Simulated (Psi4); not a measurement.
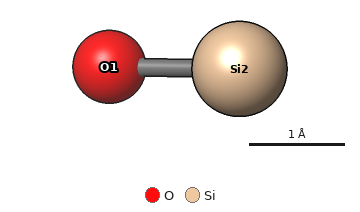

**Figure 1.** The input geometry (ball-and-stick view, seen at a tilt; atoms are numbered from 1 in the order of the input). Bond lengths as drawn: O–Si 1.52 Å.

Geometry relaxation, with input and output: SiO (part 1 of 2)

The run: geometry relaxation of SiO. Method and program: HF/cc-pVTZ, RHF (Psi4 1.11).

The geometry comes from this level: MMFF94 from SMILES.

**What the program printed**
```
-----------------------------------------

    			 OPTKING 3.0: for geometry optimizations

    			        with contributions from

    			-----------------------------------------

		 -- Optimization Parameters --
	GEOM_MAXITER                   =              60
	ALG_GEOM_MAXITER               =              50
	PRINT                          =               1
	OPT_TYPE                       =             MIN
	STEP_TYPE                      =             RFO
	PROGRAM                        =            PSI4
	STEEPEST_DESCENT_TYPE          =         OVERLAP
	CONJUGATE_GRADIENT_TYPE        =        FLETCHER
	OPT_COORDINATES                =        INTERNAL
	RFO_FOLLOW_ROOT                =           False
	RFO_ROOT                       =               0
	ACCEPT_SYMMETRY_BREAKING       =           False
	DYNAMIC_LVL                    =               0
	DYNAMIC_LVL_MAX                =               0
	IRC_STEP_SIZE                  =             0.2
	IRC_DIRECTION                  =         FORWARD
	IRC_POINTS                     =              20
	IRC_MODE                       =          NORMAL
	IRC_CONVERGENCE                =            -0.7
	INTRAFRAG_STEP_LIMIT           =             0.5
	INTRAFRAG_STEP_LIMIT_MIN       =           0.001
	INTRAFRAG_STEP_LIMIT_MAX       =             1.0
	INTERFRAG_STEP_LIMIT           =             0.5
	INTERFRAG_STEP_LIMIT_MIN       =           0.001
	INTERFRAG_STEP_LIMIT_MAX       =             1.0
	ENSURE_BT_CONVERGENCE          =           False
	SIMPLE_STEP_SCALING            =           False
	CONSECUTIVE_BACKSTEPS          =               0
	RFO_NORMALIZATION_MAX          =             100
	RSRFO_ALPHA_MAX                =     100000000.0
	PRINT_TRAJECTORY_XYZ_FILE      =           False
	WRITE_TRAJECTORY               =           False
	FROZEN_DISTANCE                =
	FROZEN_BEND                    =
gradient() will perform analytic gradient computation.

   => Loading Basis Set <=

    Name: CC-PVTZ
    Role: ORBITAL
    Keyword: BASIS

         ---------------------------------------------------------
                                   SCF
                              RHF Reference
                        1 Threads,   1525 MiB Core
         ---------------------------------------------------------

  ==> Geometry <==

    Molecular point group: c2v
    Full point group: C_inf_v

    Geometry (in Angstrom), charge = 0, multiplicity = 1:

       Center              X                  Y                   Z               Mass
    ------------   -----------------  -----------------  -----------------  -----------------
         O            0.000000000000     0.000000000000     0.967971306640    15.994914619570
         SI           0.000000000000     0.000000000000    -0.553406693360    27.976926534650

  Running in c2v symmetry.

  Rotational constants: A = ************  B =      0.71567  C =      0.71567 [cm^-1]
  Rotational constants: A = ************  B =  21455.35267  C =  21455.35267 [MHz]
  Nuclear repulsion =   38.956687683823489

  Charge       = 0
  Multiplicity = 1
  Electrons    = 22
  Nalpha       = 11
  Nbeta        = 11

  ==> Algorithm <==

  SCF Algorithm Type is DF.
  DIIS enabled.
  MOM disabled.
  Fractional occupation disabled.
  Guess Type is SAD.
  Energy threshold   = 1.00e-08
  Density threshold  = 1.00e-08
  Integral threshold = 1.00e-12

  ==> Primary Basis <==

  Basis Set: CC-PVTZ
    Blend: CC-PVTZ
    Number of shells: 22
    Number of basis functions: 64
    Number of Cartesian functions: 74
    Spherical Harmonics?: true
    Max angular momentum: 3

   => Loading Basis Set <=

    Name: (CC-PVTZ AUX)
    Role: JKFIT
    Keyword: DF_BASIS_SCF

  ==> Integral Setup <==

  DFHelper Memory: AOs need 0.007 GiB; user supplied 1.118 GiB.
  SCF_SUBTYPE=INCORE selected. In-core MEM_DF algorithm will be used.
  Using in-core AOs.

  ==> MemDFJK: Density-Fitted J/K Matrices <==

    J tasked:                   Yes
    K tasked:                   Yes
    wK tasked:                   No
    Memory [MiB]:              1144
    Algorithm:                 Core
    Schwarz Cutoff:           1E-12
    Mask sparsity (%):       0.0000
    Fitting Condition:        1E-10

   => Auxiliary Basis Set <=

  Basis Set: (CC-PVTZ AUX)
    Blend: CC-PVTZ-JKFIT
    Number of shells: 62
    Number of basis functions: 200
    Number of Cartesian functions: 241
    Spherical Harmonics?: true
    Max angular momentum: 4

  Minimum eigenvalue in the overlap matrix is 4.4485460994E-03.
  Reciprocal condition number of the overlap matrix is 1.1819350032E-03.
    Using symmetric orthogonalization.

  ==> Pre-Iterations <==

  SCF Guess: Superposition of Atomic Densities via on-the-fly atomic UHF (no occupation information).

   -------------------------
    Irrep   Nso     Nmo
   -------------------------
 [ 0.00000000 -0.00000000 -0.04782504]]
	   0.700112

	         Geometry (au)                                       Gradient (au)
   0.0000000000   0.0000000000   1.8292006669		   0.0000000000   0.0000000000   0.0478250418
   0.0000000000   0.0000000000  -1.0457870864		   0.0000000000  -0.0000000000  -0.0478250418

	        --- Internal Coordinate Step in ANG or DEG, aJ/ANG or AJ/DEG ---
	-------------------------------------------------------------------------------
	           Coordinate      Previous         Force          Change          New
	           ----------      --------        ------          ------        ------
	               R(1,2)       1.52138       -0.39402       -0.03598       1.48540
	-------------------------------------------------------------------------------

	                            ===> Fragment 1 <==

	 Z (Atomic Numbers)          Masses                          Geom
	       8.000000            15.994915          0.00000000  0.00000000  1.79520330
	      14.000000            27.976927          0.00000000  0.00000000 -1.01178971

	 - Coordinate -           - BOHR/RAD -       - ANG/DEG -
	 R(1,2)           =         2.806993           1.485397

	                                 ==> Convergence Check <==

	Measures of convergence in internal coordinates in au.

	Criteria marked as inactive (o), active & met (*), and active & unmet ( ).

	----------------------------------------------------------------------------------------------~
	   Step    Total Energy     Delta E     Max Force     RMS Force      Max Disp      RMS Disp   ~
	----------------------------------------------------------------------------------------------~
	  Convergence Criteria     1.00e-06 *    3.00e-04 *             o    1.20e-03 *             o~
	----------------------------------------------------------------------------------------------~
	     1    -363.83792059   -3.64e+02      4.78e-02      4.78e-02 o    6.80e-02      6.80e-02 o  ~
	----------------------------------------------------------------------------------------------

 [ 0.00000000 -0.00000000 -0.00137902]]

 	   0.683083

	   0.683083

	         Geometry (au)                                       Gradient (au)
   0.0000000000   0.0000000000   1.7859392548		  -0.0000000000   0.0000000000   0.0013790219
   0.0000000000   0.0000000000  -1.0210537552		   0.0000000000  -0.0000000000  -0.0013790219

	Current energy:      -363.8396463380
	Energy change for the previous step:
		Actual       :        -0.0017257445
		Projected    :        -0.0016259257

	        --- Internal Coordinate Step in ANG or DEG, aJ/ANG or AJ/DEG ---
	-------------------------------------------------------------------------------
	           Coordinate      Previous         Force          Change          New
	           ----------      --------        ------          ------        ------
	               R(1,2)       1.48540       -0.01136       -0.00107       1.48433
	-------------------------------------------------------------------------------

	                            ===> Fragment 1 <==

	 Z (Atomic Numbers)          Masses                          Geom
	       8.000000            15.994915          0.00000000  0.00000000  1.78492985
	      14.000000            27.976927          0.00000000  0.00000000 -1.02004435

	 - Coordinate -           - BOHR/RAD -       - ANG/DEG -
	 R(1,2)           =         2.804974           1.484328

	                                 ==> Convergence Check <==

	Measures of convergence in internal coordinates in au.

	Criteria marked as inactive (o), active & met (*), and active & unmet ( ).

	----------------------------------------------------------------------------------------------
	   Step    Total Energy     Delta E     Max Force     RMS Force      Max Disp      RMS Disp
	----------------------------------------------------------------------------------------------
	  Convergence Criteria     1.00e-06 *    3.00e-04 *             o    1.20e-03 *             o
	----------------------------------------------------------------------------------------------
	     2    -363.83964634   -1.73e-03      1.38e-03      1.38e-03 o    2.02e-03      2.02e-03 o  ~
	----------------------------------------------------------------------------------------------

:17:54:12,67 INFO     [psi4.driver.driver:647] Return gradient(): -363.8396475828631
:17:54:12,67 INFO     [psi4.driver.driver:648] [[-0.00000000 -0.00000000 -0.00014730]
 [ 0.00000000  0.00000000  0.00014730]]
:17:54:12,70 INFO     [psi4.optking.history:270] 	Performing BFGS update.
:17:54:12,70 INFO     [psi4.optking.history:281] 	Using 2 previous steps for update.
:17:54:12,70 INFO     [psi4.optking.history:318] 	Steps to be used in Hessian update:  2 1

:17:54:12,70 INFO     [psi4.optking.history:419] 	Updated Hessian (in au)
 	   0.685187

:17:54:12,70 INFO     [psi4.optking.molsys:949] Projected (PHP) Hessian matrix
	   0.685187

:17:54:12,71 INFO     [psi4.optking.opt_helper:183]
	         Geometry (au)                                       Gradient (au)
   0.0000000000   0.0000000000   1.7846547919		  -0.0000000000  -0.0000000000  -0.0001473048
   0.0000000000   0.0000000000  -1.0203194045		   0.0000000000   0.0000000000   0.0001473048

:17:54:12,71 INFO     [psi4.optking.stepAlgorithms:368] 	Current Step Report

	Current energy:      -363.8396475829
	Energy change for the previous step:
		Actual       :        -0.0000012448
		Projected    :        -0.0000013920

:17:54:12,71 INFO     [psi4.optking.stepAlgorithms:371] 	Energy ratio =    0.89427
:17:54:12,71 INFO     [psi4.optking.stepAlgorithms:929] 	Using RFO solution 1.
:17:54:12,71 INFO     [psi4.optking.displace:100] 	Determining Cartesian step for fragment 1.
:17:54:12,72 INFO     [psi4.optking.displace:415] 	Successfully converged to displaced geometry.
:17:54:12,72 INFO     [psi4.optking.displace:416] 	RMS(dx):  0.000e+00 	Max(dx):  0.000e+00 	RMS(dq):  0.000e+00
:17:54:12,72 INFO     [psi4.optking.displace:172]

	        --- Internal Coordinate Step in ANG or DEG, aJ/ANG or AJ/DEG ---
	-------------------------------------------------------------------------------
	           Coordinate      Previous         Force          Change          New
	           ----------      --------        ------          ------        ------
	               R(1,2)       1.48433        0.00121        0.00011       1.48444
	-------------------------------------------------------------------------------

:17:54:12,72 INFO     [psi4.optking.stepAlgorithms:113] 	|target step| :    0.0002149850
:17:54:12,72 INFO     [psi4.optking.stepAlgorithms:114] 	gradient     :   -0.0001473048
:17:54:12,72 INFO     [psi4.optking.stepAlgorithms:115] 	hessian      :    0.6851865367
:17:54:12,72 INFO     [psi4.optking.stepAlgorithms:113] 	|target step| :    0.0002149850
:17:54:12,72 INFO     [psi4.optking.stepAlgorithms:114] 	gradient     :   -0.0001473048
:17:54:12,72 INFO     [psi4.optking.stepAlgorithms:115] 	hessian      :    0.6851865367
:17:54:12,72 INFO     [psi4.optking.stepAlgorithms:206] 	Norm of achieved step-size    0.0002149850
:17:54:12,72 INFO     [psi4.optking.stepAlgorithms:208] 	Norm of achieved step-size (cart):    0.0001520173
:17:54:12,72 INFO     [psi4.optking.opt_helper:165] Molsys:

	                            ===> Fragment 1 <==

	 Z (Atomic Numbers)          Masses                          Geom
	       8.000000            15.994915          0.00000000  0.00000000  1.78476228
	      14.000000            27.976927          0.00000000  0.00000000 -1.02042690

	 - Coordinate -           - BOHR/RAD -       - ANG/DEG -
	 R(1,2)           =         2.805189           1.484442

:17:54:12,73 INFO     [psi4.optking.convcheck:76] Performing convergence check.
:17:54:12,73 INFO     [psi4.optking.convcheck:282]
	                                 ==> Convergence Check <==

	Measures of convergence in internal coordinates in au.

	Criteria marked as inactive (o), active & met (*), and active & unmet ( ).

	----------------------------------------------------------------------------------------------
	   Step    Total Energy     Delta E     Max Force     RMS Force      Max Disp      RMS Disp
	----------------------------------------------------------------------------------------------
	  Convergence Criteria     1.00e-06 *    3.00e-04 *             o    1.20e-03 *             o
	----------------------------------------------------------------------------------------------
	     3    -363.83964758   -1.24e-06      1.47e-04 *    1.47e-04 o    2.15e-04 *    2.15e-04 o  ~
	----------------------------------------------------------------------------------------------

:17:54:12,73 INFO     [psi4.optking.convcheck:206]
	                      ===> Final Convergence Report <===

	----------------------------------------------------------------------------
	|   Required Criteria    |  One or More Criteria  |   Alternate Criteria   |
	----------------------------------------------------------------------------
	| [x]     max_force      | [ ]       max_DE       |                        |
	|                        | [x]      max_disp      |                        |
	----------------------------------------------------------------------------

:17:54:12,73 INFO     [psi4.optking.stepAlgorithms:296] 	Convergence check returned True
:17:54:12,73 INFO     [psi4.optking.optimize:332] 	Converged in 3 steps!
:17:54:12,73 INFO     [psi4.optking.optimize:333] 	Final energy is   -363.8396475828631
:17:54:12,73 INFO     [psi4.optking.optimize:334] 	Final structure (Angstroms):
	Fragment 1 (Ang)

	    O   0.0000000000   0.0000000000   0.9444555274
	   Si   0.0000000000   0.0000000000  -0.5399866590

:17:54:12,74 INFO     [psi4.optking.optimize:562] 	Optimization Finished

	==> Optimization Summary <==

	Measures of convergence in internal coordinates in au. (Any backward steps not shown.)

	---------------------------------------------------------------------------------------------------------------  ~

	 Step         Total Energy             Delta E       MAX Force       RMS Force        MAX Disp        RMS Disp   ~

	---------------------------------------------------------------------------------------------------------------  ~

	     1    -363.837920593581   -363.837920593581      0.04782504      0.04782504      0.06799474      0.06799474  ~
	     2    -363.839646338039     -0.001725744458      0.00137902      0.00137902      0.00201881      0.00201881  ~
	     3    -363.839647582863     -0.000001244824      0.00014730      0.00014730      0.00021498      0.00021498  ~
	----------------------------------------------------------------------------------------------------------------

:17:54:12,74 INFO     [psi4.optking.optimize:806] Preparing OptimizationResult
0A1     2.178544    10B2     2.388099    10B1     2.388099
      11B2     2.546153    11B1     2.546153    21A1     2.750046
      22A1     3.203850    12B2     4.302511    12B1     4.302511
      23A1     5.159851    13B2     5.615785    13B1     5.615785
       5A2     5.662275    24A1     5.662275    14B1     5.730188
      14B2     5.730188    25A1     5.891247    26A1     6.856803
       6A2     6.856803    15B2     7.213334    15B1     7.213334
      27A1     7.376788    28A1     9.393918
```

The Psi4 run behind this (2 atoms in its input) needed 6.3 s on one thread of Intel Xeon Platinum 8375C (Ice Lake). The host was shared with other jobs, which can slow a run.
